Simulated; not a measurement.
System: K2ZrO3, space group P4/mmm (No. 123), 6 atoms in the cell.

```cif
data_structure
_symmetry_space_group_name_H-M 'P4/mmm'
_symmetry_Int_Tables_number 123
_cell_length_a 3.4790
_cell_length_b 3.4790
_cell_length_c 9.8834
_cell_angle_alpha 90.000
_cell_angle_beta 90.000
_cell_angle_gamma 90.000
_cell_volume 119.62
loop_
_atom_site_label
_atom_site_type_symbol
_atom_site_symmetry_multiplicity
_atom_site_Wyckoff_symbol
_atom_site_fract_x
_atom_site_fract_y
_atom_site_fract_z
_atom_site_occupancy
K1 K 2 g 0.00000 0.00000 0.83192 1
Zr1 Zr 1 d 0.50000 0.50000 0.50000 1
O1 O 1 c 0.50000 0.50000 0.00000 1
O2 O 2 h 0.50000 0.50000 0.30560 1
```

Computed with an electronic-structure code: DFT PBE, scalar-relativistic, plane waves, PAW, spin-polarised, 12×12×4 k mesh, 420 eV cutoff, Gaussian smearing of 0.1 eV.

Predict the main features of the band structure and density of states. The path is Γ–X–M–Γ–Z–R–A–Z|X–R|M–A.

A metal: bands cross the Fermi level along this path. At A the nearest levels lie 0.40 eV below and 0.43 eV above the Fermi level. The density of states at the Fermi level is about 3.2 per eV and cell (mean within 0.25 eV), or 0.54 per atom. By projected weight, the states within 0.3 eV of the Fermi level are O 2p (55 %) and Zr 4d (35 %).

The structure is an invented one, so it need not be a known or stable phase.

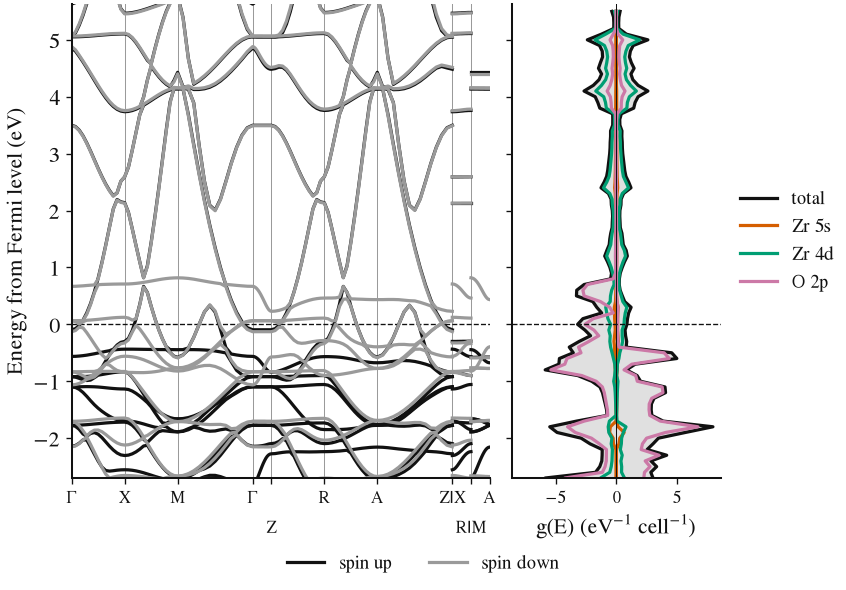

Band structure and density of states. Energies are counted from the Fermi level. The partial curves are projected on Löwdin-orthogonalised atomic shells. Spin-down states are drawn negative.

Time and hardware: the run behind this (6 atoms in its input, 2 SCF iterations) took 2 min of wall time on one thread of Arm Neoverse V2, with a peak memory of 0.75 GiB. The command was `dft run input.yaml --threads 1 --pin off --max-ram 2560MiB --backend cpu --events-out ev --progress --plain --runs-dir out`. The host was shared, so the time is rough. The program was a development build.
